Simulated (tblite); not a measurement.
## Geometry relaxation, with input and output: C₂H₇FSSi (part 1 of 2)

- system: C₂H₇FSSi
- method: GFN2-xTB geometry optimisation, gas phase (tblite 0.8.0)

It belongs to a series of runs on one base structure; here: constitutional isomer.

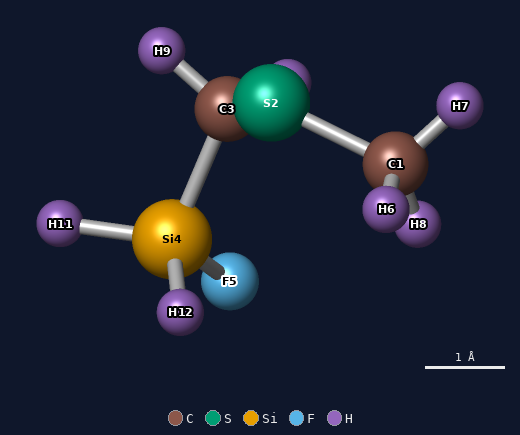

*The input geometry (ball-and-stick view, seen at a tilt; atoms are numbered from 1 in the order of the input).*

Bond lengths as drawn: C–H 1.10 to 1.13 Å, C–S 1.78 to 1.82 Å, C–Si 1.86 Å, F–Si 1.69 Å and H–Si 1.44 to 1.48 Å.

### Input
```
{"job": {"kind": "relax", "xc": "GFN2-xTB", "basis": "xTB"}, "charge": 0, "multiplicity": 1}
C     -2.121500     0.324000    -0.202200
S     -0.869700     0.570100     1.045400
C      0.591600    -0.493300     0.865200
Si     1.761400     0.086200    -0.455700
F      2.123900    -1.202100    -1.483900
H     -2.467300     1.355500    -0.497000
H     -3.020000    -0.210900     0.194100
H     -1.745600    -0.127300    -1.138500
H      1.134300    -0.414800     1.838100
H      0.335100    -1.556100     0.745100
H      3.045900     0.424600     0.196500
H      1.233200     1.243500    -1.133300
```

The first line tells a small driver script what to run in tblite; the rest is the geometry in Å.

Machine: 1 CPU thread, shared host.

Command:
```bash
OMP_NUM_THREADS=1 python <driver script> task.json out
```

### Log
```
step      E/eV     max force
  0    -478.66948    1.939
  1    -478.83985    0.937
  2    -478.88917    0.498
  3    -478.90786    0.490
  4    -478.95246    0.486
  5    -478.97102    0.523
  6    -478.99230    0.375
  7    -479.00298    0.343
  8    -479.01590    0.378
  9    -479.02996    0.421
 10    -479.04611    0.333
 11    -479.05797    0.264
 12    -479.06657    0.244
 13    -479.07465    0.262
 14    -479.08361    0.273
 15    -479.09184    0.229
 16    -479.09747    0.168
 17    -479.10139    0.158
 18    -479.10546    0.171
 19    -479.10998    0.186
 20    -479.11406    0.170
 21    -479.11707    0.182
 22    -479.11904    0.125
 23    -479.12032    0.087
 24    -479.12123    0.081
 25    -479.12193    0.076
 26    -479.12266    0.081
 27    -479.12359    0.118
 28    -479.12484    0.136
 29    -479.12622    0.112
 30    -479.12739    0.088
 31    -479.12830    0.089
 32    -479.12905    0.091
 33    -479.12972    0.077
 34    -479.13038    0.072
 35    -479.13109    0.081
 36    -479.13192    0.101
 37    -479.13294    0.119
 38    -479.13395    0.104
 39    -479.13470    0.066
 40    -479.13530    0.061
 41    -479.13600    0.099
 42    -479.13703    0.138
 43    -479.13846    0.144
 44    -479.14002    0.096
 45    -479.14142    0.080
 46    -479.14254    0.073
 47    -479.14368    0.102
 48    -479.14506    0.094
 49    -479.14624    0.142
 50    -479.14673    0.125
 51    -479.14861    0.093
 52    -479.15046    0.098
 53    -479.15365    0.123
 54    -479.15565    0.120
 55    -479.15707    0.163
 56    -479.15801    0.123
 57    -479.15948    0.095
 58    -479.16071    0.088
 59    -479.16197    0.092
 60    -479.16244    0.080
 61    -479.16232    0.160
 62    -479.16314    0.054
 63    -479.16352    0.053
 64    -479.16516    0.109
 65    -479.16565    0.065
 66    -479.16610    0.071
 67    -479.16663    0.095
 68    -479.16714    0.059
 69    -479.16754    0.052
 70    -479.16811    0.046
 71    -479.16825    0.035
 72    -479.16840    0.041
 73    -479.16868    0.050
 74    -479.16893    0.048
 75    -479.16929    0.051
 76    -479.16957    0.037
 77    -479.16975    0.031
 78    -479.16987    0.039
 79    -479.17002    0.045
 80    -479.17022    0.053
 81    -479.17048    0.042
 82    -479.17069    0.041
 83    -479.17089    0.040
 84    -479.17113    0.048
 85    -479.17146    0.044
 86    -479.17179    0.039
 87    -479.17196    0.023
 88    -479.17202    0.015
 89    -479.17204    0.015
 90    -479.17209    0.016
 91    -479.17215    0.022
 92    -479.17223    0.020
 93    -479.17228    0.021
 94    -479.17232    0.022
 95    -479.17237    0.022
 96    -479.17243    0.019
 97    -479.17252    0.021
 98    -479.17259    0.021
 99    -479.17265    0.023
100    -479.17270    0.017
101    -479.17277    0.020
102    -479.17285    0.023
103    -479.17291    0.021
104    -479.17298    0.017
105    -479.17309    0.028
106    -479.17333    0.048
107    -479.17379    0.087
108    -479.17452    0.136
109    -479.17593    0.170
110    -479.17877    0.154
111    -479.18074    0.081
112    -479.17907    0.367
113    -479.18315    0.078
114    -479.18417    0.054
115    -479.18417    0.291
116    -479.18610    0.076
117    -479.18676    0.080
118    -479.18683    0.245
119    -479.18844    0.052
120    -479.18904    0.062
121    -479.18672    0.295
122    -479.19000    0.034
123    -479.19044    0.026
124    -479.18901    0.241
125    -479.19095    0.019
126    -479.19118    0.023
127    -479.19109    0.127
128    -479.19157    0.029
129    -479.19171    0.031
130    -479.19162    0.098
131    -479.19224    0.047
132    -479.19246    0.026
133    -479.19275    0.077
134    -479.19308    0.025
135    -479.19331    0.019
136    -479.19333    0.098
137    -479.19370    0.021
138    -479.19381    0.013
139    -479.19380    0.074
140    -479.19392    0.015
141    -479.19395    0.013
142    -479.19403    0.024
143    -479.19407    0.018
144    -479.19413    0.013
145    -479.19416    0.015
146    -479.19417    0.016
147    -479.19418    0.008
```

### Trajectory as extended XYZ (Å, eV, eV/Å), 39 of the 148 frames kept, from step=0 to step=147
```
12
Properties=species:S:1:pos:R:3:forces:R:3 step=0 energy=-478.66948
C    -2.1215    0.3240   -0.2022   -1.0920   0.3820  -1.3800
S    -0.8697    0.5701    1.0454    0.0970   0.5770   1.2450
C     0.5916   -0.4933    0.8652    0.1440  -1.1300   0.5510
Si    1.7614    0.0862   -0.4557    1.5680  -0.5730  -0.9860
F     2.1239   -1.2021   -1.4839   -0.4920   1.3350   0.9450
H    -2.4673    1.3555   -0.4970    0.3100  -0.8600   0.3910
H    -3.0200   -0.2109    0.1941    0.9380   0.1820  -0.2920
H    -1.7456   -0.1273   -1.1385   -0.0990  -0.0560   0.6760
H     1.1343   -0.4148    1.8381   -0.7410   0.0340  -0.5350
H     0.3351   -1.5561    0.7451   -0.2690   0.3140   0.1290
H     3.0459    0.4246    0.1965   -0.2490  -0.1880  -0.3190
H     1.2332    1.2435   -1.1333   -0.1150  -0.0170  -0.4240
12
Properties=species:S:1:pos:R:3:forces:R:3 step=4 energy=-478.95246
C    -2.1248    0.3436   -0.2303    0.2710   0.0380   0.2300
S    -0.8765    0.5858    1.1154    0.0130  -0.2140  -0.1910
C     0.5968   -0.5189    0.8486   -0.4100   0.0760   0.2500
Si    1.8112    0.1047   -0.4660   -0.2520  -0.0250   0.1840
F     2.0935   -1.1325   -1.4515   -0.0180  -0.0080  -0.1560
H    -2.4649    1.3422   -0.4852    0.0390   0.0110  -0.0640
H    -2.9583   -0.2178    0.1754    0.0080  -0.1230   0.0670
H    -1.7310   -0.1556   -1.1061    0.2570   0.0010   0.0840
H     1.0755   -0.4170    1.8254   -0.0870  -0.0940  -0.0270
H     0.2832   -1.5614    0.7555   -0.1200   0.2140  -0.1010
H     3.0634    0.4111    0.1728    0.3540   0.0470   0.0400
H     1.2331    1.2153   -1.1801   -0.0550   0.0770  -0.3160
12
Properties=species:S:1:pos:R:3:forces:R:3 step=8 energy=-479.01590
C    -2.0874    0.3462   -0.2127   -0.0890  -0.1350  -0.0440
S    -0.8897    0.5773    1.1413   -0.1250   0.2990   0.1940
C     0.5471   -0.5093    0.8572    0.2030   0.0540  -0.0330
Si    1.7995    0.1298   -0.4356    0.0200   0.0290  -0.1070
F     2.0698   -1.0903   -1.4593   -0.0370   0.0130   0.0140
H    -2.4512    1.3341   -0.4896    0.1020  -0.0960  -0.0380
H    -2.9140   -0.2417    0.1748   -0.0690  -0.0420   0.0290
H    -1.6664   -0.1677   -1.0678    0.2500   0.0920   0.0120
H     1.0268   -0.4393    1.8310    0.0380  -0.1220   0.1450
H     0.2196   -1.5402    0.7389   -0.0720   0.0370  -0.1580
H     3.1156    0.4061    0.1544   -0.2940  -0.0230  -0.0930
H     1.2315    1.1943   -1.2586    0.0740  -0.1050   0.0780
12
Properties=species:S:1:pos:R:3:forces:R:3 step=12 energy=-479.06657
C    -2.0650    0.3189   -0.1970    0.1740   0.1260   0.1050
S    -0.9164    0.6263    1.1905    0.1930  -0.0540   0.0120
C     0.5261   -0.4808    0.8812   -0.0080   0.0590  -0.0230
Si    1.7763    0.1434   -0.4317   -0.0970  -0.0520  -0.0390
F     2.0416   -1.0633   -1.4707   -0.0580  -0.1430   0.0350
H    -2.4143    1.2981   -0.5080   -0.1260  -0.0020  -0.0390
H    -2.8958   -0.2765    0.1791    0.1320  -0.0360  -0.2020
H    -1.5410   -0.1504   -1.0225   -0.0290  -0.1220   0.1090
H     0.9989   -0.4967    1.8657   -0.0130  -0.0760  -0.0910
H     0.1528   -1.4879    0.6774   -0.0140   0.1610  -0.0070
H     3.0963    0.4022    0.1230   -0.0900   0.0470   0.0640
H     1.2418    1.1659   -1.3130   -0.0660   0.0930   0.0760
12
Properties=species:S:1:pos:R:3:forces:R:3 step=15 energy=-479.09184
C    -2.0282    0.3244   -0.1776   -0.0620   0.0110  -0.1100
S    -0.9007    0.6503    1.2232   -0.0310   0.0120  -0.1340
C     0.5245   -0.4602    0.8827   -0.1650  -0.0410   0.0800
Si    1.7556    0.1450   -0.4412    0.0140  -0.0880  -0.0310
F     2.0166   -1.0755   -1.4666   -0.0770  -0.1040   0.0580
H    -2.4178    1.2820   -0.5223    0.0850  -0.0830   0.0520
H    -2.8637   -0.2989    0.1475    0.2040   0.0330   0.0320
H    -1.4870   -0.1634   -0.9842    0.0260   0.0490   0.1010
H     0.9853   -0.5361    1.8679    0.1110  -0.0070  -0.0880
H     0.1170   -1.4420    0.6470   -0.0450  -0.0270  -0.0320
H     3.0640    0.4077    0.1180    0.0840   0.0700   0.1050
H     1.2357    1.1661   -1.3205   -0.1430   0.1760  -0.0320
12
Properties=species:S:1:pos:R:3:forces:R:3 step=19 energy=-479.10998
C    -2.0011    0.3249   -0.1763    0.0720  -0.0280   0.0410
S    -0.8985    0.6800    1.2294    0.0870   0.0190   0.0280
C     0.5037   -0.4525    0.8866    0.0740  -0.0110  -0.1420
Si    1.7390    0.1443   -0.4519   -0.0410   0.0930   0.0420
F     1.9798   -1.1046   -1.4510   -0.0610   0.0300   0.0880
H    -2.4046    1.2651   -0.5299   -0.0010   0.0790  -0.0580
H    -2.8124   -0.3202    0.1404   -0.0490  -0.0760   0.1120
H    -1.4266   -0.1639   -0.9493    0.0860   0.0200  -0.1640
H     0.9938   -0.5689    1.8538   -0.0280   0.0240  -0.0690
H     0.0746   -1.4159    0.6172   -0.0530  -0.0570   0.0510
H     3.0456    0.4238    0.1292   -0.0850   0.0040  -0.0340
H     1.2079    1.1872   -1.3242   -0.0010  -0.0970   0.1050
12
Properties=species:S:1:pos:R:3:forces:R:3 step=23 energy=-479.12032
C    -1.9825    0.3235   -0.1789    0.0240   0.0010  -0.0130
S    -0.8802    0.6942    1.2253    0.0330   0.0050  -0.0440
C     0.4993   -0.4582    0.8696   -0.0320  -0.0380   0.0710
Si    1.7282    0.1514   -0.4517   -0.0260  -0.0370   0.0270
F     1.9508   -1.1186   -1.4244    0.0040   0.0240  -0.0160
H    -2.3963    1.2633   -0.5370    0.0130  -0.0830   0.0180
H    -2.7836   -0.3346    0.1547    0.0680   0.0420  -0.0250
H    -1.3976   -0.1562   -0.9581   -0.0470   0.0680  -0.0070
H     1.0004   -0.5756    1.8288   -0.0160  -0.0130   0.0310
H     0.0505   -1.4186    0.6162    0.0110   0.0060   0.0080
H     3.0265    0.4364    0.1352   -0.0060   0.0210  -0.0260
H     1.1858    1.1924   -1.3056   -0.0260   0.0040  -0.0240
12
Properties=species:S:1:pos:R:3:forces:R:3 step=27 energy=-479.12359
C    -1.9636    0.3222   -0.1777   -0.0030   0.0280  -0.0140
S    -0.8685    0.7079    1.2224    0.0070   0.0320   0.0170
C     0.4923   -0.4640    0.8779    0.0370   0.0120  -0.0070
Si    1.7144    0.1510   -0.4461    0.0070   0.0060  -0.0260
F     1.9375   -1.1163   -1.4210    0.0100  -0.0120  -0.0340
H    -2.3910    1.2488   -0.5394   -0.0530   0.1050   0.0010
H    -2.7567   -0.3399    0.1551    0.0000  -0.0670   0.0080
H    -1.3801   -0.1408   -0.9629    0.0400  -0.0340  -0.0600
H     0.9942   -0.5893    1.8338   -0.0080  -0.0310   0.0660
H     0.0342   -1.4152    0.6128   -0.0070  -0.0350   0.0360
H     3.0159    0.4461    0.1275   -0.0040   0.0200  -0.0060
H     1.1726    1.1887   -1.3085   -0.0270  -0.0250   0.0190
12
Properties=species:S:1:pos:R:3:forces:R:3 step=31 energy=-479.12830
C    -1.9467    0.3317   -0.1897   -0.0410  -0.0070  -0.0270
S    -0.8453    0.7277    1.2062    0.0040  -0.0480  -0.0470
C     0.4968   -0.4806    0.8919   -0.0080   0.0150   0.0000
Si    1.7027    0.1438   -0.4444    0.0160  -0.0390   0.0140
F     1.9306   -1.1178   -1.4267    0.0130   0.0080  -0.0160
H    -2.4027    1.2554   -0.5335    0.0040  -0.0040   0.0400
H    -2.7178   -0.3527    0.1557    0.0100  -0.0130  -0.0280
H    -1.3761   -0.1201   -0.9960    0.0370   0.0580   0.0560
H     0.9881   -0.6050    1.8564   -0.0160   0.0110  -0.0440
H     0.0272   -1.4310    0.6335    0.0070   0.0590   0.0390
H     3.0021    0.4674    0.1177    0.0050   0.0010  -0.0020
H     1.1423    1.1804   -1.2971   -0.0300  -0.0420   0.0150
12
Properties=species:S:1:pos:R:3:forces:R:3 step=35 energy=-479.13109
C    -1.9379    0.3343   -0.1955    0.0380   0.0040   0.0500
S    -0.8368    0.7373    1.1971   -0.0230   0.0400   0.0660
C     0.4952   -0.4817    0.8988   -0.0110   0.0030  -0.0220
Si    1.6971    0.1351   -0.4417    0.0130   0.0070  -0.0180
F     1.9256   -1.1167   -1.4349    0.0230  -0.0250  -0.0030
H    -2.4070    1.2560   -0.5241   -0.0240  -0.0190   0.0090
H    -2.6909   -0.3703    0.1468   -0.0150  -0.0130  -0.0460
H    -1.3480   -0.0959   -0.9973   -0.0020   0.0350  -0.0400
H     0.9786   -0.6173    1.8636    0.0300   0.0540   0.0060
H     0.0126   -1.4229    0.6449   -0.0220  -0.0520  -0.0220
H     2.9948    0.4793    0.1096    0.0170  -0.0110   0.0090
H     1.1178    1.1621   -1.2934   -0.0230  -0.0230   0.0110
12
Properties=species:S:1:pos:R:3:forces:R:3 step=39 energy=-479.13470
C    -1.9245    0.3416   -0.1964   -0.0260   0.0130  -0.0390
S    -0.8284    0.7503    1.1941    0.0160  -0.0540   0.0340
C     0.4925   -0.4879    0.9028   -0.0160   0.0070   0.0300
Si    1.6973    0.1188   -0.4418   -0.0460  -0.0080   0.0050
F     1.9342   -1.1231   -1.4466    0.0280  -0.0090   0.0440
H    -2.4246    1.2542   -0.5013   -0.0300   0.0340   0.0080
H    -2.6617   -0.3919    0.1198    0.0290  -0.0300   0.0140
H    -1.3297   -0.0464   -1.0165    0.0140   0.0220  -0.0210
H     0.9778   -0.6068    1.8693    0.0240   0.0150  -0.0070
H     0.0002   -1.4309    0.6659    0.0190   0.0230  -0.0120
H     2.9919    0.4907    0.1032   -0.0230  -0.0400  -0.0120
H     1.0761    1.1308   -1.2785    0.0120   0.0260  -0.0440
12
Properties=species:S:1:pos:R:3:forces:R:3 step=43 energy=-479.13846
C    -1.9236    0.3503   -0.2021    0.0240  -0.0070   0.0310
S    -0.8325    0.7410    1.2070   -0.1240   0.0170  -0.0720
C     0.4884   -0.4872    0.9094    0.0510   0.0030  -0.0420
Si    1.6865    0.1092   -0.4443    0.0150   0.0610  -0.0350
F     1.9547   -1.1343   -1.4386   -0.0210  -0.0140   0.0400
H    -2.4478    1.2611   -0.4801    0.0260  -0.0570   0.0440
H    -2.6388   -0.4135    0.0996    0.0570   0.0390  -0.0310
H    -1.3176   -0.0031   -1.0328   -0.0390   0.0600   0.0410
H     0.9900   -0.5880    1.8692   -0.0160  -0.0540   0.0100
H     0.0006   -1.4317    0.6742    0.0210  -0.0240   0.0500
H     2.9841    0.4786    0.0967   -0.0380  -0.0110  -0.0090
H     1.0571    1.1169   -1.2843    0.0440  -0.0140  -0.0260
12
Properties=species:S:1:pos:R:3:forces:R:3 step=46 energy=-479.14254
C    -1.9039    0.3626   -0.2074   -0.0260  -0.0170   0.0020
S    -0.8388    0.7451    1.2122    0.0590   0.0220   0.0360
C     0.4835   -0.4895    0.9190   -0.0330   0.0370  -0.0120
Si    1.6666    0.1018   -0.4483    0.0210   0.0010  -0.0170
F     1.9646   -1.1480   -1.4248   -0.0540  -0.0410   0.0090
H    -2.4735    1.2555   -0.4454   -0.0050  -0.0230   0.0270
H    -2.5743   -0.4477    0.0653   -0.0320  -0.0220  -0.0360
H    -1.2860    0.0741   -1.0521   -0.0100   0.0410  -0.0170
H     0.9923   -0.5862    1.8760   -0.0350  -0.0370  -0.0120
H    -0.0131   -1.4325    0.6954    0.0420  -0.0280   0.0380
H     2.9631    0.4753    0.0810    0.0270   0.0510   0.0320
H     1.0207    1.0889   -1.2970    0.0450   0.0150  -0.0500
12
Properties=species:S:1:pos:R:3:forces:R:3 step=50 energy=-479.14673
C    -1.8846    0.3817   -0.2135   -0.0440  -0.0040  -0.0670
S    -0.8418    0.7463    1.2275   -0.0080  -0.0520  -0.0640
C     0.4743   -0.4861    0.9292    0.0580  -0.0960   0.0320
Si    1.6454    0.0855   -0.4622    0.0140  -0.0520   0.0610
F     1.9751   -1.1905   -1.3954   -0.0860   0.0050   0.0150
H    -2.5318    1.2404   -0.3652   -0.0250  -0.0390   0.0220
H    -2.4817   -0.5079   -0.0174    0.0470   0.0560  -0.0090
H    -1.2595    0.2309   -1.0930   -0.0620   0.0240   0.1060
H     0.9926   -0.5783    1.8810    0.0550   0.0790   0.0230
H    -0.0065   -1.4481    0.7510   -0.0440   0.0390  -0.1060
H     2.9373    0.4810    0.0673   -0.0070   0.0730   0.0040
H     0.9824    1.0443   -1.3353    0.1020  -0.0320  -0.0190
12
Properties=species:S:1:pos:R:3:forces:R:3 step=54 energy=-479.15565
C    -1.9108    0.3767   -0.2085    0.0210   0.0240   0.0100
S    -0.8548    0.7214    1.2313   -0.0560  -0.0010  -0.0240
C     0.4834   -0.4857    0.9233    0.0120   0.0270  -0.0320
Si    1.6593    0.0895   -0.4594    0.0290   0.0400  -0.0280
F     1.9484   -1.2091   -1.3734   -0.0170   0.0000  -0.0020
H    -2.5496    1.2430   -0.3506   -0.0210  -0.0310   0.0330
H    -2.5163   -0.5083   -0.0215    0.0600   0.0360  -0.0040
H    -1.2825    0.2354   -1.0832   -0.0270  -0.0140   0.0000
H     1.0052   -0.5622    1.8744    0.0080   0.0080   0.0350
H     0.0167   -1.4499    0.7295   -0.0320  -0.0160  -0.0400
H     2.9458    0.4919    0.0839   -0.0200   0.0150  -0.0190
H     1.0563    1.0565   -1.3720    0.0430  -0.0870   0.0710
12
Properties=species:S:1:pos:R:3:forces:R:3 step=58 energy=-479.16071
C    -1.8943    0.3955   -0.2147   -0.0460  -0.0130  -0.0550
S    -0.8584    0.7203    1.2360    0.0330  -0.0020   0.0250
C     0.4807   -0.4881    0.9317   -0.0160  -0.0040   0.0330
Si    1.6509    0.0731   -0.4616    0.0050  -0.0720   0.0500
F     1.9388   -1.2406   -1.3528    0.0170  -0.0170   0.0040
H    -2.6016    1.2170   -0.2823    0.0120  -0.0360  -0.0230
H    -2.4293   -0.5434   -0.0882    0.0290   0.0100   0.0270
H    -1.2720    0.3547   -1.1057   -0.0520   0.0420   0.0320
H     1.0049   -0.5508    1.8851   -0.0160  -0.0080  -0.0340
H     0.0104   -1.4563    0.7513    0.0210   0.0530  -0.0310
H     2.9262    0.5134    0.0705    0.0410   0.0060   0.0050
H     1.0450    1.0046   -1.3952   -0.0290   0.0410  -0.0310
12
Properties=species:S:1:pos:R:3:forces:R:3 step=62 energy=-479.16314
C    -1.8879    0.4085   -0.2209   -0.0100  -0.0030   0.0350
S    -0.8642    0.7160    1.2445    0.0090   0.0160  -0.0240
C     0.4769   -0.4851    0.9391    0.0250  -0.0050  -0.0210
Si    1.6444    0.0549   -0.4624    0.0200   0.0350  -0.0260
F     1.9386   -1.2728   -1.3307    0.0170  -0.0010   0.0230
H    -2.6423    1.1873   -0.2313   -0.0340   0.0010  -0.0420
H    -2.3612   -0.5660   -0.1395   -0.0010  -0.0260   0.0180
H    -1.2780    0.4568   -1.1185   -0.0200   0.0370   0.0200
H     1.0079   -0.5404    1.8874   -0.0070  -0.0200   0.0210
H     0.0139   -1.4554    0.7612   -0.0210  -0.0020  -0.0110
H     2.9140    0.5241    0.0622    0.0250  -0.0210  -0.0040
H     1.0390    0.9714   -1.4170   -0.0040  -0.0110   0.0110
12
Properties=species:S:1:pos:R:3:forces:R:3 step=66 energy=-479.16610
C    -1.8863    0.4215   -0.2189   -0.0140   0.0230  -0.0080
S    -0.8676    0.7181    1.2506    0.0200   0.0360  -0.0160
C     0.4771   -0.4806    0.9412   -0.0190   0.0020   0.0010
Si    1.6469    0.0443   -0.4657   -0.0010  -0.0010   0.0200
F     1.9474   -1.3028   -1.3013    0.0220   0.0030   0.0160
H    -2.6939    1.1450   -0.1924   -0.0500  -0.0220   0.0460
H    -2.2830   -0.5900   -0.1880   -0.0070   0.0130  -0.0040
H    -1.2959    0.5741   -1.1167    0.0280  -0.0300  -0.0170
H     1.0019   -0.5385    1.8938    0.0020  -0.0160  -0.0200
H     0.0081   -1.4485    0.7622    0.0020  -0.0020  -0.0100
H     2.9161    0.5261    0.0491    0.0110  -0.0120  -0.0050
H     1.0304    0.9307   -1.4399    0.0060   0.0080  -0.0020
```

Timing: the GFN2-xTB geometry optimisation behind this (12 atoms in its input) took 2.6 s of wall time on one thread of Intel Xeon at 2.5 GHz, with a peak memory of 0.18 GiB. The machine was shared with other jobs, which can slow a run.
